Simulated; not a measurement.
# CHClFNSi: molecular dynamics (part 1 of 5)

System: CHClFNSi.
Method: UKS PBE/def2-SVP.

It belongs to a series of runs on one base structure; here: dynamics from the highest image of the converged band. Figures and captions count atoms from 1; the log counts them from 0 in places.

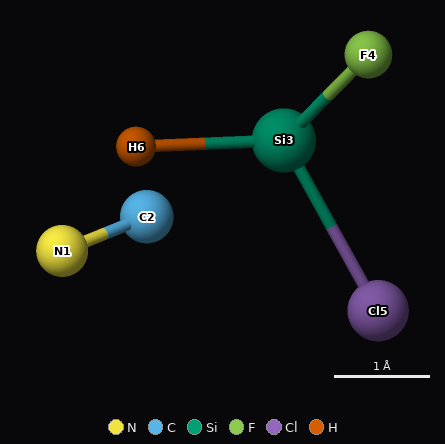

The structure as given in the input (ball-and-stick view, seen at a tilt; atoms are numbered from 1 in the order of the input). Bond lengths as drawn: Cl–Si 2.07 Å, C–N 1.18 Å, F–Si 1.63 Å and H–Si 1.60 Å.

Input
```yaml
crystal:
  periodic: [false, false, false]
  atoms:
    - { symbol: "N", position_ang: [-2.117956, 0.381295, 0.946862] }
    - { symbol: C, position_ang: [-1.042004, 0.211696, 0.483052] }
    - { symbol: Si, position_ang: [0.854078, -0.060497, -0.725858] }
    - { symbol: F, position_ang: [1.764032, 0.999146, 0.121004] }
    - { symbol: Cl, position_ang: [1.268862, -1.962027, -0.01955] }
    - { symbol: H, position_ang: [-0.684913, 0.366286, -0.851609] }
magnetization:
  spin_polarized: true
basis:
  gaussian: { orbitals: def2-SVP }
hamiltonian:
  xc: pbe
md:
  timestep: 0.5
  n_steps: 200
  ensemble: nve
  temperature: 300.0
  initial_velocities: maxwell_boltzmann
  seed: 7123
```

Run on 2 threads of AMD EPYC (Zen 3), 16 GiB of memory available, shared host.

Run as:
```bash
dft run input.yaml --threads 2 --pin off --max-ram 3072MiB --backend cpu --events-out ev --progress --plain --runs-dir out
```

Log
```
Engine: dft, x86_64-unknown-linux-gnu
Functional definition: PBE
  parameter kappa = 0.804
  parameter beta = 0.06672455060314922
  exchange = pbe_x(kappa = kappa, mu = beta*pi^2/3)
  correlation = pbe_c(beta = beta)
927 factors; their error is unknown
mean field evaluation 1: about -25625.3690 eV, gradient 4.0e1 eV
mean field evaluation 2: about -25424.5700 eV, gradient 1.5e2 eV
mean field evaluation 4: about -25630.0433 eV, gradient 3.1e1 eV
mean field evaluation 8: about -25634.3060 eV, gradient 2.6e-1 eV
mean field evaluation 16: about -25634.2414 eV, gradient 1.1e-4 eV
mean field -25634.24140059 eV, -942.0409959586 hartree, gradient 2.2e-5 eV, S^2 0.000000; 0 other end points of the search recorded, 0 dependent functions left out
the calculation of the forces begins
reference -25634.24142681 eV, -942.0409969224 hartree; 27, 27 occupied and 56, 56 virtual orbitals, 927 factors
md step     0: t =     0.00 fs  T =   300.0 K  F+E_penalty+E_count = -25634.24140059 eV  E_kin = 0.155112 eV  conserved = -25634.08628859 eV  (34 SCF iters)
these checks for a lower state are left out or cut short: starts, cluster_reference, orbital_swaps, neighbouring_geometries, increment
927 factors; their error is unknown
mean field -25634.24061374 eV, -942.0409670425 hartree, gradient 7.2e-6 eV, S^2 0.000000; 0 other end points of the search recorded, 0 dependent functions left out
the calculation of the forces begins
reference -25634.24063997 eV, -942.0409680067 hartree; 27, 27 occupied and 56, 56 virtual orbitals, 927 factors
md step     1: t =     0.50 fs  T =   298.5 K  F+E_penalty+E_count = -25634.24061374 eV  E_kin = 0.154332 eV  conserved = -25634.08628151 eV  (36 SCF iters)
[... from here on the SCF iterations and repeated set-up lines of each step are left out, up to the last step ...]
md step     2: t =     1.00 fs  T =   294.2 K  F+E_penalty+E_count = -25634.23836127 eV  E_kin = 0.152099 eV  conserved = -25634.08626257 eV  (37 SCF iters)
md step     3: t =     1.50 fs  T =   287.6 K  F+E_penalty+E_count = -25634.23494135 eV  E_kin = 0.148706 eV  conserved = -25634.08623504 eV  (37 SCF iters)
md step     4: t =     2.00 fs  T =   279.6 K  F+E_penalty+E_count = -25634.23078943 eV  E_kin = 0.144586 eV  conserved = -25634.08620303 eV  (37 SCF iters)
md step     5: t =     2.50 fs  T =   271.2 K  F+E_penalty+E_count = -25634.22641369 eV  E_kin = 0.140243 eV  conserved = -25634.08617088 eV  (37 SCF iters)
md step     6: t =     3.00 fs  T =   263.4 K  F+E_penalty+E_count = -25634.22232546 eV  E_kin = 0.136183 eV  conserved = -25634.08614265 eV  (37 SCF iters)
md step     7: t =     3.50 fs  T =   256.9 K  F+E_penalty+E_count = -25634.21897439 eV  E_kin = 0.132853 eV  conserved = -25634.08612164 eV  (37 SCF iters)
md step     8: t =     4.00 fs  T =   252.6 K  F+E_penalty+E_count = -25634.21669542 eV  E_kin = 0.130585 eV  conserved = -25634.08611004 eV  (37 SCF iters)
md step     9: t =     4.50 fs  T =   250.6 K  F+E_penalty+E_count = -25634.21567319 eV  E_kin = 0.129564 eV  conserved = -25634.08610878 eV  (37 SCF iters)
md step    10: t =     5.00 fs  T =   251.1 K  F+E_penalty+E_count = -25634.21592724 eV  E_kin = 0.129810 eV  conserved = -25634.08611740 eV  (37 SCF iters)
md step    11: t =     5.50 fs  T =   253.7 K  F+E_penalty+E_count = -25634.21731927 eV  E_kin = 0.131185 eV  conserved = -25634.08613419 eV  (37 SCF iters)
md step    12: t =     6.00 fs  T =   258.1 K  F+E_penalty+E_count = -25634.21958151 eV  E_kin = 0.133425 eV  conserved = -25634.08615611 eV  (37 SCF iters)
md step    13: t =     6.50 fs  T =   263.4 K  F+E_penalty+E_count = -25634.22236418 eV  E_kin = 0.136185 eV  conserved = -25634.08617913 eV  (37 SCF iters)
md step    14: t =     7.00 fs  T =   269.0 K  F+E_penalty+E_count = -25634.22529759 eV  E_kin = 0.139098 eV  conserved = -25634.08619945 eV  (36 SCF iters)
md step    15: t =     7.50 fs  T =   274.3 K  F+E_penalty+E_count = -25634.22805900 eV  E_kin = 0.141846 eV  conserved = -25634.08621270 eV  (37 SCF iters)
md step    16: t =     8.00 fs  T =   278.9 K  F+E_penalty+E_count = -25634.23043969 eV  E_kin = 0.144224 eV  conserved = -25634.08621551 eV  (37 SCF iters)
md step    17: t =     8.50 fs  T =   282.7 K  F+E_penalty+E_count = -25634.23239787 eV  E_kin = 0.146192 eV  conserved = -25634.08620599 eV  (36 SCF iters)
md step    18: t =     9.00 fs  T =   286.1 K  F+E_penalty+E_count = -25634.23408807 eV  E_kin = 0.147904 eV  conserved = -25634.08618448 eV  (34 SCF iters)
md step    19: t =     9.50 fs  T =   289.5 K  F+E_penalty+E_count = -25634.23585618 eV  E_kin = 0.149703 eV  conserved = -25634.08615367 eV  (36 SCF iters)
md step    20: t =    10.00 fs  T =   294.1 K  F+E_penalty+E_count = -25634.23819537 eV  E_kin = 0.152076 eV  conserved = -25634.08611916 eV  (35 SCF iters)
md step    21: t =    10.50 fs  T =   300.9 K  F+E_penalty+E_count = -25634.24166110 eV  E_kin = 0.155572 eV  conserved = -25634.08608867 eV  (35 SCF iters)
md step    22: t =    11.00 fs  T =   310.8 K  F+E_penalty+E_count = -25634.24675384 eV  E_kin = 0.160683 eV  conserved = -25634.08607106 eV  (36 SCF iters)
md step    23: t =    11.50 fs  T =   324.4 K  F+E_penalty+E_count = -25634.25378525 eV  E_kin = 0.167710 eV  conserved = -25634.08607503 eV  (35 SCF iters)
md step    24: t =    12.00 fs  T =   341.6 K  F+E_penalty+E_count = -25634.26275003 eV  E_kin = 0.176643 eV  conserved = -25634.08610710 eV  (36 SCF iters)
md step    25: t =    12.50 fs  T =   361.8 K  F+E_penalty+E_count = -25634.27323318 eV  E_kin = 0.187063 eV  conserved = -25634.08616988 eV  (36 SCF iters)
md step    26: t =    13.00 fs  T =   383.2 K  F+E_penalty+E_count = -25634.28438314 eV  E_kin = 0.198124 eV  conserved = -25634.08625929 eV  (35 SCF iters)
md step    27: t =    13.50 fs  T =   403.5 K  F+E_penalty+E_count = -25634.29498690 eV  E_kin = 0.208624 eV  conserved = -25634.08636297 eV  (35 SCF iters)
md step    28: t =    14.00 fs  T =   420.1 K  F+E_penalty+E_count = -25634.30367491 eV  E_kin = 0.217217 eV  conserved = -25634.08645793 eV  (35 SCF iters)
md step    29: t =    14.50 fs  T =   430.8 K  F+E_penalty+E_count = -25634.30927347 eV  E_kin = 0.222760 eV  conserved = -25634.08651366 eV  (35 SCF iters)
md step    30: t =    15.00 fs  T =   434.7 K  F+E_penalty+E_count = -25634.31126741 eV  E_kin = 0.224770 eV  conserved = -25634.08649781 eV  (35 SCF iters)
md step    31: t =    15.50 fs  T =   433.0 K  F+E_penalty+E_count = -25634.31026279 eV  E_kin = 0.223872 eV  conserved = -25634.08639115 eV  (34 SCF iters)
md step    32: t =    16.00 fs  T =   429.4 K  F+E_penalty+E_count = -25634.30823080 eV  E_kin = 0.222026 eV  conserved = -25634.08620525 eV  (35 SCF iters)
md step    33: t =    16.50 fs  T =   429.9 K  F+E_penalty+E_count = -25634.30827792 eV  E_kin = 0.222286 eV  conserved = -25634.08599240 eV  (35 SCF iters)
md step    34: t =    17.00 fs  T =   440.9 K  F+E_penalty+E_count = -25634.31381676 eV  E_kin = 0.227983 eV  conserved = -25634.08583353 eV  (35 SCF iters)
md step    35: t =    17.50 fs  T =   467.2 K  F+E_penalty+E_count = -25634.32734159 eV  E_kin = 0.241541 eV  conserved = -25634.08580054 eV  (36 SCF iters)
md step    36: t =    18.00 fs  T =   509.5 K  F+E_penalty+E_count = -25634.34936291 eV  E_kin = 0.263448 eV  conserved = -25634.08591488 eV  (36 SCF iters)
md step    37: t =    18.50 fs  T =   564.7 K  F+E_penalty+E_count = -25634.37809853 eV  E_kin = 0.291965 eV  conserved = -25634.08613356 eV  (36 SCF iters)
md step    38: t =    19.00 fs  T =   626.2 K  F+E_penalty+E_count = -25634.41012091 eV  E_kin = 0.323747 eV  conserved = -25634.08637425 eV  (34 SCF iters)
md step    39: t =    19.50 fs  T =   686.7 K  F+E_penalty+E_count = -25634.44159952 eV  E_kin = 0.355040 eV  conserved = -25634.08655905 eV  (36 SCF iters)
md step    40: t =    20.00 fs  T =   740.5 K  F+E_penalty+E_count = -25634.46950116 eV  E_kin = 0.382855 eV  conserved = -25634.08664570 eV  (36 SCF iters)
md step    41: t =    20.50 fs  T =   784.6 K  F+E_penalty+E_count = -25634.49227757 eV  E_kin = 0.405646 eV  conserved = -25634.08663196 eV  (36 SCF iters)
md step    42: t =    21.00 fs  T =   818.9 K  F+E_penalty+E_count = -25634.50994862 eV  E_kin = 0.423407 eV  conserved = -25634.08654191 eV  (35 SCF iters)
md step    43: t =    21.50 fs  T =   845.9 K  F+E_penalty+E_count = -25634.52376747 eV  E_kin = 0.437359 eV  conserved = -25634.08640858 eV  (35 SCF iters)
md step    44: t =    22.00 fs  T =   869.3 K  F+E_penalty+E_count = -25634.53572452 eV  E_kin = 0.449462 eV  conserved = -25634.08626220 eV  (35 SCF iters)
md step    45: t =    22.50 fs  T =   893.4 K  F+E_penalty+E_count = -25634.54807380 eV  E_kin = 0.461949 eV  conserved = -25634.08612517 eV  (35 SCF iters)
md step    46: t =    23.00 fs  T =   922.5 K  F+E_penalty+E_count = -25634.56296380 eV  E_kin = 0.476951 eV  conserved = -25634.08601297 eV  (36 SCF iters)
md step    47: t =    23.50 fs  T =   959.8 K  F+E_penalty+E_count = -25634.58217712 eV  E_kin = 0.496242 eV  conserved = -25634.08593559 eV  (35 SCF iters)
md step    48: t =    24.00 fs  T =  1007.8 K  F+E_penalty+E_count = -25634.60695540 eV  E_kin = 0.521055 eV  conserved = -25634.08590020 eV  (35 SCF iters)
md step    49: t =    24.50 fs  T =  1067.5 K  F+E_penalty+E_count = -25634.63787647 eV  E_kin = 0.551964 eV  conserved = -25634.08591267 eV  (35 SCF iters)
md step    50: t =    25.00 fs  T =  1138.8 K  F+E_penalty+E_count = -25634.67476126 eV  E_kin = 0.588783 eV  conserved = -25634.08597815 eV  (35 SCF iters)
md step    51: t =    25.50 fs  T =  1219.4 K  F+E_penalty+E_count = -25634.71660408 eV  E_kin = 0.630504 eV  conserved = -25634.08609978 eV  (35 SCF iters)
md step    52: t =    26.00 fs  T =  1306.0 K  F+E_penalty+E_count = -25634.76154736 eV  E_kin = 0.675273 eV  conserved = -25634.08627477 eV  (36 SCF iters)
md step    53: t =    26.50 fs  T =  1393.5 K  F+E_penalty+E_count = -25634.80696030 eV  E_kin = 0.720473 eV  conserved = -25634.08648724 eV  (35 SCF iters)
md step    54: t =    27.00 fs  T =  1475.8 K  F+E_penalty+E_count = -25634.84972564 eV  E_kin = 0.763026 eV  conserved = -25634.08669930 eV  (34 SCF iters)
md step    55: t =    27.50 fs  T =  1547.3 K  F+E_penalty+E_count = -25634.88685557 eV  E_kin = 0.800009 eV  conserved = -25634.08684675 eV  (35 SCF iters)
md step    56: t =    28.00 fs  T =  1604.6 K  F+E_penalty+E_count = -25634.91647829 eV  E_kin = 0.829628 eV  conserved = -25634.08685057 eV  (35 SCF iters)
md step    57: t =    28.50 fs  T =  1648.5 K  F+E_penalty+E_count = -25634.93898619 eV  E_kin = 0.852330 eV  conserved = -25634.08665612 eV  (34 SCF iters)
md step    58: t =    29.00 fs  T =  1685.5 K  F+E_penalty+E_count = -25634.95774396 eV  E_kin = 0.871451 eV  conserved = -25634.08629252 eV  (33 SCF iters)
md step    59: t =    29.50 fs  T =  1726.4 K  F+E_penalty+E_count = -25634.97852078 eV  E_kin = 0.892615 eV  conserved = -25634.08590548 eV  (34 SCF iters)
md step    60: t =    30.00 fs  T =  1782.3 K  F+E_penalty+E_count = -25635.00724850 eV  E_kin = 0.921545 eV  conserved = -25634.08570361 eV  (34 SCF iters)
md step    61: t =    30.50 fs  T =  1858.9 K  F+E_penalty+E_count = -25635.04694656 eV  E_kin = 0.961122 eV  conserved = -25634.08582442 eV  (34 SCF iters)
md step    62: t =    31.00 fs  T =  1952.5 K  F+E_penalty+E_count = -25635.09575294 eV  E_kin = 1.009528 eV  conserved = -25634.08622466 eV  (34 SCF iters)
md step    63: t =    31.50 fs  T =  2051.8 K  F+E_penalty+E_count = -25635.14759105 eV  E_kin = 1.060884 eV  conserved = -25634.08670669 eV  (34 SCF iters)
md step    64: t =    32.00 fs  T =  2143.0 K  F+E_penalty+E_count = -25635.19509216 eV  E_kin = 1.108037 eV  conserved = -25634.08705560 eV  (34 SCF iters)
md step    65: t =    32.50 fs  T =  2215.8 K  F+E_penalty+E_count = -25635.23282458 eV  E_kin = 1.145666 eV  conserved = -25634.08715823 eV  (34 SCF iters)
md step    66: t =    33.00 fs  T =  2266.8 K  F+E_penalty+E_count = -25635.25907556 eV  E_kin = 1.172050 eV  conserved = -25634.08702603 eV  (35 SCF iters)
md step    67: t =    33.50 fs  T =  2299.7 K  F+E_penalty+E_count = -25635.27577510 eV  E_kin = 1.189029 eV  conserved = -25634.08674645 eV  (35 SCF iters)
md step    68: t =    34.00 fs  T =  2322.4 K  F+E_penalty+E_count = -25635.28722011 eV  E_kin = 1.200797 eV  conserved = -25634.08642341 eV  (34 SCF iters)
md step    69: t =    34.50 fs  T =  2344.8 K  F+E_penalty+E_count = -25635.29847502 eV  E_kin = 1.212333 eV  conserved = -25634.08614227 eV  (35 SCF iters)
md step    70: t =    35.00 fs  T =  2375.2 K  F+E_penalty+E_count = -25635.31400909 eV  E_kin = 1.228050 eV  conserved = -25634.08595956 eV  (34 SCF iters)
md step    71: t =    35.50 fs  T =  2419.3 K  F+E_penalty+E_count = -25635.33676525 eV  E_kin = 1.250860 eV  conserved = -25634.08590547 eV  (35 SCF iters)
md step    72: t =    36.00 fs  T =  2478.8 K  F+E_penalty+E_count = -25635.36764887 eV  E_kin = 1.281659 eV  conserved = -25634.08598946 eV  (35 SCF iters)
md step    73: t =    36.50 fs  T =  2551.4 K  F+E_penalty+E_count = -25635.40536641 eV  E_kin = 1.319163 eV  conserved = -25634.08620323 eV  (35 SCF iters)
md step    74: t =    37.00 fs  T =  2630.5 K  F+E_penalty+E_count = -25635.44657454 eV  E_kin = 1.360056 eV  conserved = -25634.08651876 eV  (35 SCF iters)
md step    75: t =    37.50 fs  T =  2706.7 K  F+E_penalty+E_count = -25635.48637101 eV  E_kin = 1.399491 eV  conserved = -25634.08688025 eV  (35 SCF iters)
md step    76: t =    38.00 fs  T =  2769.7 K  F+E_penalty+E_count = -25635.51923352 eV  E_kin = 1.432038 eV  conserved = -25634.08719556 eV  (35 SCF iters)
md step    77: t =    38.50 fs  T =  2810.5 K  F+E_penalty+E_count = -25635.54050071 eV  E_kin = 1.453159 eV  conserved = -25634.08734209 eV  (34 SCF iters)
md step    78: t =    39.00 fs  T =  2825.8 K  F+E_penalty+E_count = -25635.54825205 eV  E_kin = 1.461044 eV  conserved = -25634.08720779 eV  (35 SCF iters)
md step    79: t =    39.50 fs  T =  2820.2 K  F+E_penalty+E_count = -25635.54491822 eV  E_kin = 1.458145 eV  conserved = -25634.08677356 eV  (35 SCF iters)
md step    80: t =    40.00 fs  T =  2806.8 K  F+E_penalty+E_count = -25635.53740666 eV  E_kin = 1.451218 eV  conserved = -25634.08618863 eV  (35 SCF iters)
md step    81: t =    40.50 fs  T =  2802.5 K  F+E_penalty+E_count = -25635.53472330 eV  E_kin = 1.448979 eV  conserved = -25634.08574421 eV  (34 SCF iters)
md step    82: t =    41.00 fs  T =  2819.7 K  F+E_penalty+E_count = -25635.54361005 eV  E_kin = 1.457912 eV  conserved = -25634.08569824 eV  (35 SCF iters)
md step    83: t =    41.50 fs  T =  2859.9 K  F+E_penalty+E_count = -25635.56476581 eV  E_kin = 1.478688 eV  conserved = -25634.08607774 eV  (35 SCF iters)
md step    84: t =    42.00 fs  T =  2912.3 K  F+E_penalty+E_count = -25635.59245381 eV  E_kin = 1.505797 eV  conserved = -25634.08665639 eV  (35 SCF iters)
md step    85: t =    42.50 fs  T =  2960.5 K  F+E_penalty+E_count = -25635.61781122 eV  E_kin = 1.530679 eV  conserved = -25634.08713199 eV  (35 SCF iters)
md step    86: t =    43.00 fs  T =  2990.2 K  F+E_penalty+E_count = -25635.63336357 eV  E_kin = 1.546045 eV  conserved = -25634.08731888 eV  (35 SCF iters)
md step    87: t =    43.50 fs  T =  2995.4 K  F+E_penalty+E_count = -25635.63593772 eV  E_kin = 1.548734 eV  conserved = -25634.08720405 eV  (34 SCF iters)
md step    88: t =    44.00 fs  T =  2978.8 K  F+E_penalty+E_count = -25635.62702349 eV  E_kin = 1.540137 eV  conserved = -25634.08688654 eV  (35 SCF iters)
md step    89: t =    44.50 fs  T =  2949.2 K  F+E_penalty+E_count = -25635.61136399 eV  E_kin = 1.524869 eV  conserved = -25634.08649462 eV  (35 SCF iters)
md step    90: t =    45.00 fs  T =  2918.2 K  F+E_penalty+E_count = -25635.59498842 eV  E_kin = 1.508851 eV  conserved = -25634.08613712 eV  (35 SCF iters)
md step    91: t =    45.50 fs  T =  2896.4 K  F+E_penalty+E_count = -25635.58346653 eV  E_kin = 1.497576 eV  conserved = -25634.08589061 eV  (35 SCF iters)
md step    92: t =    46.00 fs  T =  2891.1 K  F+E_penalty+E_count = -25635.58063857 eV  E_kin = 1.494835 eV  conserved = -25634.08580407 eV  (34 SCF iters)
md step    93: t =    46.50 fs  T =  2904.8 K  F+E_penalty+E_count = -25635.58780560 eV  E_kin = 1.501904 eV  conserved = -25634.08590161 eV  (35 SCF iters)
md step    94: t =    47.00 fs  T =  2934.3 K  F+E_penalty+E_count = -25635.60335369 eV  E_kin = 1.517175 eV  conserved = -25634.08617821 eV  (35 SCF iters)
md step    95: t =    47.50 fs  T =  2971.3 K  F+E_penalty+E_count = -25635.62288746 eV  E_kin = 1.536301 eV  conserved = -25634.08658638 eV  (35 SCF iters)
md step    96: t =    48.00 fs  T =  3003.7 K  F+E_penalty+E_count = -25635.64006449 eV  E_kin = 1.553044 eV  conserved = -25634.08702084 eV  (35 SCF iters)
md step    97: t =    48.50 fs  T =  3019.1 K  F+E_penalty+E_count = -25635.64832767 eV  E_kin = 1.561010 eV  conserved = -25634.08731808 eV  (35 SCF iters)
md step    98: t =    49.00 fs  T =  3009.8 K  F+E_penalty+E_count = -25635.64346646 eV  E_kin = 1.556167 eV  conserved = -25634.08729969 eV  (34 SCF iters)
md step    99: t =    49.50 fs  T =  2977.3 K  F+E_penalty+E_count = -25635.62626325 eV  E_kin = 1.539385 eV  conserved = -25634.08687828 eV  (34 SCF iters)
md step   100: t =    50.00 fs  T =  2934.8 K  F+E_penalty+E_count = -25635.60360856 eV  E_kin = 1.517426 eV  conserved = -25634.08618261 eV  (35 SCF iters)
md step   101: t =    50.50 fs  T =  2902.6 K  F+E_penalty+E_count = -25635.58633700 eV  E_kin = 1.500767 eV  conserved = -25634.08556989 eV  (35 SCF iters)
md step   102: t =    51.00 fs  T =  2898.0 K  F+E_penalty+E_count = -25635.58380372 eV  E_kin = 1.498385 eV  conserved = -25634.08541838 eV  (35 SCF iters)
md step   103: t =    51.50 fs  T =  2925.3 K  F+E_penalty+E_count = -25635.59831776 eV  E_kin = 1.512491 eV  conserved = -25634.08582706 eV  (35 SCF iters)
md step   104: t =    52.00 fs  T =  2973.0 K  F+E_penalty+E_count = -25635.62369824 eV  E_kin = 1.537167 eV  conserved = -25634.08653134 eV  (36 SCF iters)
md step   105: t =    52.50 fs  T =  3021.1 K  F+E_penalty+E_count = -25635.64913492 eV  E_kin = 1.562005 eV  conserved = -25634.08712998 eV  (35 SCF iters)
md step   106: t =    53.00 fs  T =  3051.6 K  F+E_penalty+E_count = -25635.66516881 eV  E_kin = 1.577800 eV  conserved = -25634.08736915 eV  (34 SCF iters)
md step   107: t =    53.50 fs  T =  3056.7 K  F+E_penalty+E_count = -25635.66767270 eV  E_kin = 1.580438 eV  conserved = -25634.08723448 eV  (35 SCF iters)
md step   108: t =    54.00 fs  T =  3039.3 K  F+E_penalty+E_count = -25635.65830981 eV  E_kin = 1.571446 eV  conserved = -25634.08686371 eV  (35 SCF iters)
md step   109: t =    54.50 fs  T =  3009.8 K  F+E_penalty+E_count = -25635.64258619 eV  E_kin = 1.556161 eV  conserved = -25634.08642482 eV  (36 SCF iters)
md step   110: t =    55.00 fs  T =  2980.9 K  F+E_penalty+E_count = -25635.62728312 eV  E_kin = 1.541237 eV  conserved = -25634.08604616 eV  (35 SCF iters)
md step   111: t =    55.50 fs  T =  2964.2 K  F+E_penalty+E_count = -25635.61838676 eV  E_kin = 1.532585 eV  conserved = -25634.08580216 eV  (36 SCF iters)
md step   112: t =    56.00 fs  T =  2967.1 K  F+E_penalty+E_count = -25635.61981652 eV  E_kin = 1.534091 eV  conserved = -25634.08572576 eV  (35 SCF iters)
md step   113: t =    56.50 fs  T =  2992.0 K  F+E_penalty+E_count = -25635.63282567 eV  E_kin = 1.547003 eV  conserved = -25634.08582255 eV  (34 SCF iters)
md step   114: t =    57.00 fs  T =  3036.1 K  F+E_penalty+E_count = -25635.65588006 eV  E_kin = 1.569804 eV  conserved = -25634.08607654 eV  (36 SCF iters)
```

Cost: the PBE/def2-SVP dynamics run behind this (6 atoms in its input) took 4.2 min (wall time) on 2 threads of AMD EPYC 7R13 (Zen 3). The machine was shared, and the program was a development build.
